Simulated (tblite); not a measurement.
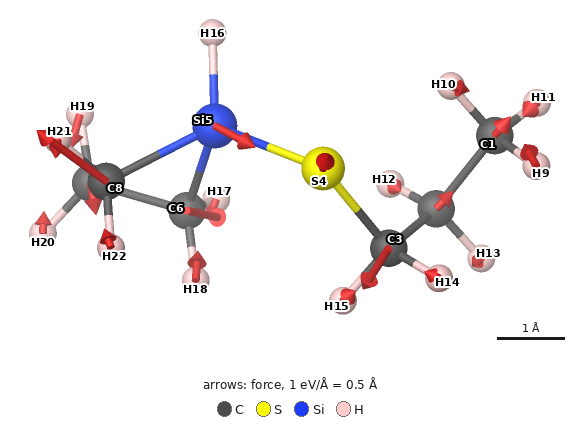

Starting geometry of C6H14SSi with the computed forces as red arrows. The picture is a ball-and-stick view, seen face on.

Computed with tblite, GFN2-xTB geometry optimisation, gas phase. 

### What follows when this structure is relaxed?

It isn't relaxed: the largest force vector, on a C atom, is 3.14 eV/Å. The final displacements have little in common with the starting forces (cosine between the two patterns 0.16). Over 171 geometry steps the energy falls by 1.081 eV. An H atom moves most after the best rigid fit: 0.95 Å. Largest moves by element: H 0.95 Å, S 0.51 Å, C 0.45 Å, Si 0.39 Å. Some distances before and after: C–Si 1.867 → 1.909 Å, C–H 1.127 → 1.088 Å, C–S 1.805 → 1.831 Å, C–C 1.518 → 1.540 Å. Bond angles that change, for instance: C–C–C 88.1° → 100.1°, C–S–Si 108.7° → 100.7°, C–Si–C 68.7° → 76.6°. Among other motions, torsion angles change about S–Si by about 35°, C–C by about 25°, C–C by about 25°.

The GFN2-xTB geometry optimisation behind this (22 atoms in its input) took 2.4 s of wall time on one thread of Intel Xeon Platinum 8488C, with a peak memory of 0.18 GiB. The host was shared, so the time is rough.
